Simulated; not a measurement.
# NiO: single-point calculation

The run: single-point calculation of NiO (R-3m, 2 atoms in the cell). Method and program: DFT PBE+U, scalar-relativistic, plane waves, PAW, Ueff = 6.2 eV on Ni d, spin-polarised.

Figures and captions count atoms from 1; the log counts them from 0 in places.

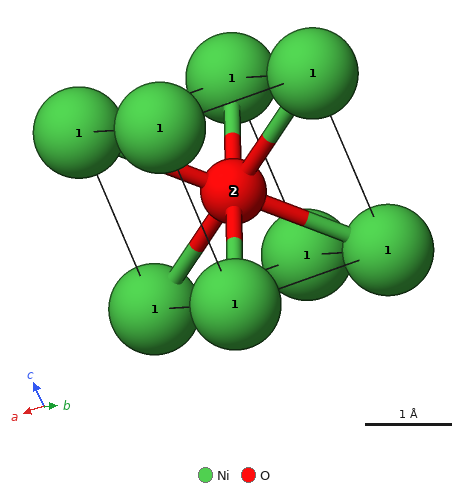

The structure (ball-and-stick view of the cell of the calculation, seen at an oblique angle; atoms are numbered from 1 in the order of the input). Near neighbours in the crystal (not all of them lie inside the picture): Ni has 6 O at 2.03 Å; O has 6 Ni at 2.03 Å.

Key numbers:

```json
{"quantity": "outcome", "value": "converged"}
{"quantity": "space group (tolerance 0.01 Å)", "value": "R-3m (166)"}
{"quantity": "electrons treated", "value": "24"}
{"quantity": "free energy", "value": "−6404.4413 eV"}
{"quantity": "Fermi energy", "value": "16.709 eV"}
{"quantity": "gap on the k-point mesh", "value": "1.97 eV"}
{"quantity": "net moment of the cell", "value": "2.00 μB"}
{"quantity": "integrated absolute moment", "value": "2.01 μB"}
{"quantity": "pressure", "value": "38.42 GPa"}
{"quantity": "largest force (length of the vector)", "value": "under 0.001 eV/Å"}
{"quantity": "hardware", "value": "2 threads of Intel Xeon @ 2.70GHz, 189 GiB of memory available, shared host"}
{"quantity": "wall time", "value": "5 s (CPU time 8.2 s)"}
{"quantity": "peak memory", "value": "0.35 GiB"}
```

Remarks:

The cell is under a pressure of 38 GPa at this level, so it is not at its equilibrium volume.

Input:
```yaml
crystal:
  lattice:
    - [1.43814037, 0.83031073, 2.33080596]
    - [-1.43814037, 0.83031073, 2.33080596]
    - [0.0, -1.66062146, 2.33080596]
  atoms:
    - { symbol: Ni, position: [1.0, 0.0, 0.0], spin: 2.0 }
    - { symbol: O, position: [0.5, 0.5, 0.5] }
basis:
  ecutwfc: 420
  ecutrho_ratio: 4
kpoints:
  mp_grid: { grid: [6, 6, 6] }
hamiltonian:
  xc: pbe
  hubbard: { sites: [{ species: Ni, l: d, u_eff: 6.2 }] }
scf:
  occupations: { method: gaussian, width: 0.05 }
output:
  forces: true
  stress: true
  eigenvalues: true
  populations: true
  hubbard: { sites: [{ species: Ni, l: d }] }
magnetization:
  spin_polarized: true
```

Launched with:
```bash
dft run input.yaml --threads 2 --pin off --max-ram 5120MiB --backend cpu --events-out ev --progress --plain --runs-dir out
```

The program's output:
```
Ni: projections on atomic orbitals take those of the free atom [Ne] 3s2 3p6 3d8 4s2, of charge +0.00 (hamiltonian.pseudopotentials.projection_atoms); the dataset's partial waves leave at most 1.6e-6 of an orbital's norm unspanned inside its sphere
O: projections on atomic orbitals take those of the free atom [He] 2s2 2p4, of charge +0.00 (hamiltonian.pseudopotentials.projection_atoms); the dataset's partial waves leave at most 1.9e-8 of an orbital's norm unspanned inside its sphere
Engine: dft, x86_64-unknown-linux-gnu
Pseudopotentials: kind: paw
Pseudopotential: Ni, paw, valence charge 18, recommended cutoff 420 eV (normal), Ni.paw
Pseudopotential: O, paw, valence charge 6, recommended cutoff 420 eV (normal), O.paw
Functional definition: PBE
  parameter kappa = 0.804
  parameter beta = 0.06672455060314922
  exchange = pbe_x(kappa = kappa, mu = beta*pi^2/3)
  correlation = pbe_c(beta = beta)
Crystal: 2 atoms, lattice volume = 16.699 Å³
Basis set: ecut = 420 eV, 331 PW (Γ), exchange–correlation on 40×40×40 points (8 copies of the dense FFT grid, shifted against one another)
Bands: 17, of which v1, the nominal top of the filled ones, is band 12 counted from 1 (11 counted from 0)
Symmetry: 12 space group operations
Space group: R-3m (ITA 166), of the structure as read, at distance tolerance 2.6e-5 Å
Magnetic group: BNS 166.97 (UNI 1327), of the structure as read, at distance tolerance 2.6e-5 Å
k-points: 32 of 216
Non-local potential: Ni, projectors of the file, l = 0: 3, l = 1: 2, l = 2: 3, l = 3: 1
Non-local potential: O, projectors of the file, l = 0: 2, l = 1: 2, l = 2: 1
PAW form: soft (Blöchl's): semilocal exchange-correlation on the pseudo side does not see the compensation charge
PAW one-centre angular grid: Ni, 590 points (default); XC on 64 Gauss nodes
PAW one-centre angular grid: O, 110 points (default); XC on 64 Gauss nodes
Initial density: superposition of atomic densities (chi_scale 0.1, normalization cell, long waves kept (reshape's long-wave potential 0.00 eV rms))
Starting moments: Σ|m| = 2 μB on 1 of 2 sites
Initial wavefunctions: pseudopotential atomic-orbital guess
Functional: x = pbe(κ = 0.804, μ = 0.2195149727645171), c = pbe(β = 0.06672455060314922)
SCF iter   1: F=—  HF=-6404.910152 eV  |F-HF|=—  |Δ(HF+E_count)|=         —  Δρ=3.93e-1 (↑1.07e-1 ↓3.93e-1)  dr2=2.72e1  dr2_m=4.48e0  M=0.484 μB ∫|m|=0.486 μB  β_m=0.30  ethr=3.10e-3  ⟨swp⟩=5.4  Hψ=4793  notcnv=0
preconditioner: auto → none  [insulator: Δε(μ)=0.055 eV  Ē_g=17.356 eV  σ=0.050 eV  W_gap=0.54  n_scr=8 (ndim 8)  ℏωp=36.3 eV  f_vac=0.000  D(μ)=1.52/eV (n_scr^D=14)  ε∞_Penn≈5.4]
SCF iter   2: F=—  HF=-6405.280232 eV  |F-HF|=—  |Δ(HF+E_count)|=   3.70e-1  Δρ=2.24e-1 (↑1.43e-1 ↓2.24e-1)  dr2=1.38e1  dr2_m=7.64e-1  M=2.007 μB ∫|m|=2.022 μB  β_m=1.00  ethr=3.10e-3  ⟨swp⟩=3.8  Hψ=3108  notcnv=0  defer=49
SCF iter   3: F=—  HF=-6402.994382 eV  |F-HF|=—  |Δ(HF+E_count)|=    2.29e0  Δρ=7.10e-2 (↑7.10e-2 ↓5.74e-2)  dr2=1.39e0  dr2_m=4.78e-2  M=2.000 μB ∫|m|=2.014 μB  β_m=0.30  ethr=3.10e-3  ⟨swp⟩=3.0  Hψ=2880  notcnv=0  defer=34
SCF iter   4: F=—  HF=-6404.050963 eV  |F-HF|=—  |Δ(HF+E_count)|=    1.06e0  Δρ=1.27e-1 (↑3.94e-2 ↓1.27e-1)  dr2=3.08e0  dr2_m=4.31e-1  M=1.708 μB ∫|m|=1.711 μB  β_m=0.30  ethr=3.10e-3  ⟨swp⟩=3.0  Hψ=2614  notcnv=0  defer=38
SCF iter   5: F=—  HF=-6403.905142 eV  |F-HF|=—  |Δ(HF+E_count)|=   1.46e-1  Δρ=4.17e-2 (↑2.65e-2 ↓4.17e-2)  dr2=4.14e-1  dr2_m=3.17e-2  M=2.000 μB ∫|m|=2.009 μB  β_m=1.00  ethr=3.10e-3  ⟨swp⟩=3.4  Hψ=2553  notcnv=0  defer=37
SCF iter   6: F=—  HF=-6404.107360 eV  |F-HF|=—  |Δ(HF+E_count)|=   2.02e-1  Δρ=1.72e-2 (↑1.54e-2 ↓1.72e-2)  dr2=1.37e-1  dr2_m=3.80e-4  M=2.000 μB ∫|m|=2.009 μB  β_m=1.00  ethr=1.72e-3  ⟨swp⟩=2.0  Hψ=1863  notcnv=0  defer=40
SCF iter   7: F=—  HF=-6404.264177 eV  |F-HF|=—  |Δ(HF+E_count)|=   1.57e-1  Δρ=1.31e-2 (↑1.04e-2 ↓1.31e-2)  dr2=7.39e-2  dr2_m=3.20e-4  M=2.000 μB ∫|m|=2.009 μB  β_m=1.00  ethr=5.71e-4  ⟨swp⟩=2.0  Hψ=1334  notcnv=0  defer=40
SCF iter   8: F=—  HF=-6404.339281 eV  |F-HF|=—  |Δ(HF+E_count)|=   7.51e-2  Δρ=3.49e-3 (↑3.49e-3 ↓3.20e-3)  dr2=5.47e-3  dr2_m=2.25e-5  M=2.000 μB ∫|m|=2.008 μB  β_m=0.30  ethr=3.08e-4  ⟨swp⟩=2.2  Hψ=1738  notcnv=0  defer=40
SCF iter   9: F=—  HF=-6404.386475 eV  |F-HF|=—  |Δ(HF+E_count)|=   4.72e-2  Δρ=1.02e-3 (↑5.58e-4 ↓1.02e-3)  dr2=6.71e-5  dr2_m=7.80e-5  M=2.000 μB ∫|m|=2.008 μB  β_m=1.00  ethr=2.28e-5  ⟨swp⟩=2.2  Hψ=2178  notcnv=0  defer=40
SCF iter  10: F=—  HF=-6404.410927 eV  |F-HF|=—  |Δ(HF+E_count)|=   2.45e-2  Δρ=2.26e-3 (↑2.52e-4 ↓2.26e-3)  dr2=7.40e-4  dr2_m=1.82e-4  M=2.000 μB ∫|m|=2.008 μB  β_m=1.00  ethr=2.79e-7  ⟨swp⟩=2.0  Hψ=1885  notcnv=0  defer=40
SCF iter  11: F=—  HF=-6404.424265 eV  |F-HF|=—  |Δ(HF+E_count)|=   1.33e-2  Δρ=1.48e-3 (↑1.57e-4 ↓1.48e-3)  dr2=3.45e-4  dr2_m=7.41e-5  M=2.000 μB ∫|m|=2.008 μB  β_m=1.00  ethr=2.79e-7  ⟨swp⟩=2.0  Hψ=1857  notcnv=0  defer=40
SCF iter  12: F=—  HF=-6404.431931 eV  |F-HF|=—  |Δ(HF+E_count)|=   7.67e-3  Δρ=1.22e-3 (↑1.22e-3 ↓7.59e-4)  dr2=5.52e-4  dr2_m=8.41e-6  M=2.000 μB ∫|m|=2.008 μB  β_m=1.00  ethr=2.79e-7  ⟨swp⟩=2.4  Hψ=1942  notcnv=0  defer=40
SCF iter  13: F=—  HF=-6404.435953 eV  |F-HF|=—  |Δ(HF+E_count)|=   4.02e-3  Δρ=1.30e-3 (↑2.13e-4 ↓1.30e-3)  dr2=1.68e-4  dr2_m=8.64e-5  M=2.000 μB ∫|m|=2.008 μB  β_m=1.00  ethr=2.79e-7  ⟨swp⟩=2.0  Hψ=1929  notcnv=0  defer=40
SCF iter  14: F=—  HF=-6404.438211 eV  |F-HF|=—  |Δ(HF+E_count)|=   2.26e-3  Δρ=4.75e-4 (↑4.75e-4 ↓6.28e-5)  dr2=3.94e-5  dr2_m=6.98e-6  M=2.000 μB ∫|m|=2.007 μB  β_m=1.00  ethr=2.79e-7  ⟨swp⟩=2.0  Hψ=1776  notcnv=0  defer=40
SCF iter  15: F=—  HF=-6404.439544 eV  |F-HF|=—  |Δ(HF+E_count)|=   1.33e-3  Δρ=5.53e-4 (↑1.53e-4 ↓5.53e-4)  dr2=2.22e-5  dr2_m=1.90e-5  M=2.000 μB ∫|m|=2.007 μB  β_m=1.00  ethr=1.64e-7  ⟨swp⟩=2.0  Hψ=1443  notcnv=0  defer=40
SCF iter  16: F=—  HF=-6404.440292 eV  |F-HF|=—  |Δ(HF+E_count)|=   7.48e-4  Δρ=5.70e-4 (↑1.04e-4 ↓5.70e-4)  dr2=6.21e-5  dr2_m=8.48e-6  M=2.000 μB ∫|m|=2.007 μB  β_m=0.30  ethr=9.25e-8  ⟨swp⟩=1.8  Hψ=1378  notcnv=0  defer=40
Mixer restart at iter 16: flushing history
spin-set hold released at iteration 16 (site moments' squared step at or under half its running peak, from the soft ceiling on): the magnetisation degrees of freedom join the quasi-Newton model from the next iteration; the mixer history was flushed
SCF iter  17: F=—  HF=-6404.440738 eV  |F-HF|=—  |Δ(HF+E_count)|=   4.46e-4  Δρ=3.71e-4 (↑1.98e-4 ↓3.71e-4)  dr2=8.38e-6  dr2_m=1.11e-5  M=2.000 μB ∫|m|=2.007 μB  β_m=0.65  ethr=9.25e-8  ⟨swp⟩=2.2  Hψ=1763  notcnv=0  defer=40
SCF iter  18: F=—  HF=-6404.441347 eV  |F-HF|=—  |Δ(HF+E_count)|=   6.09e-4  Δρ=1.17e-3 (↑3.88e-4 ↓1.17e-3)  dr2=2.91e-4  dr2_m=2.46e-5  M=2.000 μB ∫|m|=2.007 μB  β_m=0.50  ethr=3.49e-8  ⟨swp⟩=2.0  Hψ=1837  notcnv=0  defer=40
SCF iter  19: F=—  HF=-6404.441282 eV  |F-HF|=—  |Δ(HF+E_count)|=   6.52e-5  Δρ=2.27e-4 (↑2.27e-4 ↓2.06e-4)  dr2=4.36e-7  dr2_m=6.83e-6  M=2.000 μB ∫|m|=2.007 μB  β_m=0.75  ethr=3.49e-8  ⟨swp⟩=2.6  Hψ=1903  notcnv=0  defer=40
iter 20 did not close the SCF: its close was put off for a magnetic moment that had not settled (scf_convergence_deferred on its scf_iter line)
SCF iter  20: F=-6404.441285 eV  HF=-6404.441285 eV  |F-HF|=9.96e-9  |Δ(HF+E_count)|=   3.29e-6  Δρ=2.60e-5 (↑2.45e-5 ↓2.60e-5)  dr2=2.00e-8  dr2_m=8.76e-8  M=2.000 μB ∫|m|=2.007 μB  β_m=0.87  ethr=4.17e-10  ⟨swp⟩=5.5  Hψ=5620  notcnv=0
iter 21 met the thresholds in force, and the SCF goes on: an eigenvalue changes by 0.58 meV, over its tolerance of 0.50 meV (output.eigenvalues, Limitations)
SCF iter  21: F=-6404.441285 eV  HF=-6404.441285 eV  |F-HF|=2.37e-8  |Δ(HF+E_count)|=   4.71e-8  Δρ=1.27e-5 (↑5.68e-6 ↓1.27e-5)  dr2=2.49e-8  dr2_m=3.91e-9  M=2.000 μB ∫|m|=2.007 μB  β_m=0.81  ethr=8.33e-11  ⟨swp⟩=2.2  Hψ=3913  notcnv=0
SCF iter  22: F=-6404.441285 eV  HF=-6404.441285 eV  |F-HF|=4.51e-9  |Δ(HF+E_count)|=   5.17e-9  Δρ=6.68e-6 (↑6.68e-6 ↓3.17e-6)  dr2=5.73e-9  dr2_m=1.56e-9  M=2.000 μB ∫|m|=2.007 μB  ethr=8.33e-11  ⟨swp⟩=2.3  Hψ=3590  notcnv=0
SCF 1 converged in 22 iterations: F = -6404.441285 eV  dr2 = 5.73e-9
  greatest PAW one-centre occupation: 1.002 electrons in one spin orbital (limit 2), on the Ni atom at site 0 (counted from 0), in its partial waves of l = 1
Symmetry: 6 space group operations
k-points: 40 of 216
Initial density: read from a saved state, or passed on in memory by an earlier SCF of this step, an earlier step, the calling program or the single point that the run made first
Starting moments: Σ|m| = 2 μB on 1 of 2 sites; this step starts from the density that it was given
Initial wavefunctions: those read from a saved state, or passed on in memory by an earlier step or the calling program
iter 1 solved again at ethr=2.39e-11 eV; its pass at ethr=4.17e-6 eV (dr2=5.74e-9 eV) is discarded
SCF iter   1: F=—  HF=-6404.441285 eV  |F-HF|=—  |Δ(HF+E_count)|=         —  Δρ=6.68e-6 (↑6.68e-6 ↓3.17e-6)  dr2=5.74e-9  dr2_m=1.56e-9  M=2.000 μB ∫|m|=2.007 μB  ethr=2.39e-11  ⟨swp⟩=1.0  Hψ=7961  notcnv=0
preconditioner: auto → none  [insulator: Δε(μ)=1.970 eV  Ē_g=17.383 eV  σ=0.050 eV  W_gap=1.00  n_scr=8 (ndim 8)  ℏωp=36.3 eV  f_vac=0.000  D(μ)=0.00/eV (n_scr^D=0)  ε∞_Penn≈5.4]
an SCF along what the orbitals of the run's state read of its open shells (or to have them read: on a GPU, or by another smearing), with 6 of the crystal's symmetry operations given up (40 k-points in place of 32), reached no lower state that the run goes on to. This is no proof of a minimum
SCF converged after 22 iterations
an eigenvalue changed by more than its tolerance at an iteration that met the thresholds in force, so the SCF went on 1 time: the last check found none over its tolerance
Magnetization: 2.0000 μB (13.0000 up, 11.0000 down)
Absolute magnetization: 2.0053 μB (∫|ρ↑−ρ↓|, with the PAW one-centre terms)
Spin contamination: 0.0014 ħ² per cell (⟨S²⟩ above its minimum at these occupations)
Per-site moments (μB) at R_I (Å): [(1.698836092338607, 0.8368594945443353), (0.2207142562658585, 0.8368594945443353)]
Free energy (F): -6404.441285 eV
Harris-Foulkes:  -6404.441285 eV  (|F-HF|=4.51e-9)
Internal energy: -6404.441285 eV  (E = F + TS)
E sigma→0 (E₀):  -6404.441285 eV
Fermi energy:    16.709194 eV
--- Per-component energies (eV) ---
  E_band       = -317.176506
  E_kinetic    = 453.990481
  E_local      = -3838.957334  (includes V_loc(G=0)·N_el)
  E_nonlocal   = 690.870185
  E_hartree    = 1582.146968
  E_xc         = -157.380481
  E_vxc        = -202.002940  (∫ρ·V_xc dr)
  E_hubbard    = 0.822201  (on-site DFT+U / exact-exchange correction)
  E_vhub       = -23.977426  (the Hubbard potential's part of the band-sum identity)
  E_paw        = -1789.404686  (= ΣΔE_a)
  E_vpaw       = -561.400550  (= ΣTr[D̂ρ^β])
  E_aug_tail   = 0.003132  (compensation charges beyond the density's cutoff)
  E_ewald      = -3346.531750
  E_smearing   = -0.000000  (= −TS)
  E_closure    = 0.000000  (closes the sum)
  Σ components = -6404.441285   (vs F -6404.441285, Δ=0.00e0)
--- Forces (eV/Å), atoms counted from 1 ---
  atom   1  Ni     0.00000000     0.00000000     0.00000000
  atom   2  O     -0.00000000    -0.00000000     0.00000000
  max |Σ_I F_I| component: 1.25e-29 eV/Å
--- Stress (GPa, compression-positive) ---
       38.006282       0.000000       0.000000
        0.000000      38.006282       0.000000
        0.000000       0.000000      39.253843
  P = ⅓ Tr σ = 38.4221 GPa (384.221 kbar)
--- Band table (eV; the first three rows and the last of 64) ---
  k-point 0 ↑: bands = ["-88.9402", "-49.3041", "-49.3041", "-49.2937", "-4.4743", "9.1876", "9.1876", "9.8265", "9.8265", "9.8580", "13.4950", "13.4950", "13.5568", "18.4793", "34.3514", "35.6461", "35.6461"]
  k-point 1 ↑: bands = ["-88.9392", "-49.3144", "-49.3055", "-49.2958", "-4.1048", "8.6890", "8.7094", "9.2770", "9.9736", "9.9965", "12.4408", "14.1638", "14.1992", "20.1334", "30.6914", "34.5799", "34.7302"]
  k-point 2 ↑: bands = ["-88.9377", "-49.3356", "-49.3082", "-49.2991", "-3.2501", "7.5426", "7.8919", "7.9301", "10.3710", "10.3936", "12.0450", "15.2428", "15.2501", "21.9940", "27.7957", "31.9446", "32.0615"]
  k-point 31 ↓: bands = ["-86.7017", "-47.1673", "-47.1261", "-47.1261", "-2.3253", "7.0406", "10.6844", "10.6844", "12.9845", "12.9845", "13.1378", "20.3878", "20.3878", "22.2654", "27.9912", "31.0529", "31.0529"]
Occupation matrices written to [file]
--- Löwdin populations: 2 sites ---
  site symbol       q [e]    m [muB]
     0     Ni     16.7931     1.6983
     1      O      7.0888     0.2965
  spilling = 0.004921 (of n_electrons = 24.000000)
--- Occupation matrices: 1 shell (run DFT+U table (all-electron-ortho-atomic); ε = 2.32e-3) ---
  Ni0 d_3D: site group D3d (-3m)
  Ni0 d_3D up     Tr n = 4.9895  λ = 0.997 0.997 0.998 0.998 0.998  [5× z2 0.20 (T2g 0.60) Eg(0.80)]
  Ni0 d_3D dn     Tr n = 3.2756  λ = 0.143 0.143 0.997 0.997 0.997  [2× xz 0.33 (Eg 1.00) Eg(1.00) | 3× z2 0.33 (T2g 1.00) Eg(0.67)]
  Tr n, λ and their labels are of the run-group-symmetrised matrices; stabiliser: 12 of 24 elements of G0×{1,Θ} (closed), max defect 3.0e-15 at τ = 4.9e-4
```

File populations.tsv:
```
# site	symbol	l	j	q_up	q_dn
# orbitals = lowdin
# n_electrons = 24.000000
# spilling = 0.004921
# projection_atom_Ni: [Ne] 3s2 3p6 3d8 4s2
# projection_atom_O: [He] 2s2 2p4
0	Ni	0_3S	-	0.998342	0.998401
0	Ni	0_4S	-	0.257608	0.246545
0	Ni	1_3P	-	2.999213	2.998832
0	Ni	2_3D	-	4.990521	3.303631
1	O	0_2S	-	0.932189	0.889601
1	O	1_2P	-	2.760468	2.506550
```

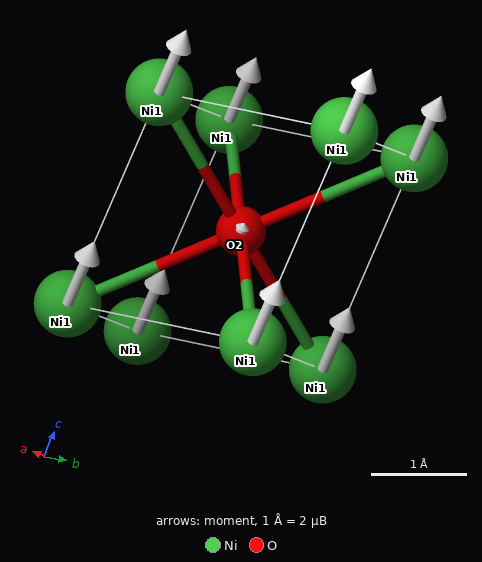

Magnetic moments of the sites as white arrows (ball-and-stick view of the cell of the calculation, seen at an oblique angle; atoms are numbered from 1 in the order of the input); small moments hardly show. The run is collinear, so the axis drawn is arbitrary. Site moments: Ni1 (1.70 μB); O2 (0.22 μB). They are counted near the atoms and needn't add up to the moment of the cell.

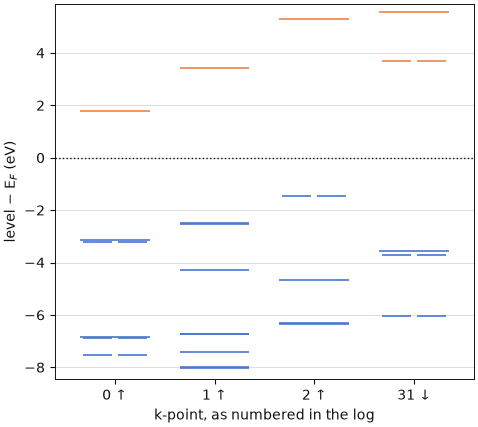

Kohn–Sham levels near the Fermi level (dotted) at the few k-points that the log prints; levels within 0.02 eV of each other stand side by side. Among these points the highest filled and lowest empty levels are 3.23 eV apart; the gap on the full mesh, 1.97 eV, has an edge at a point that isn't printed.
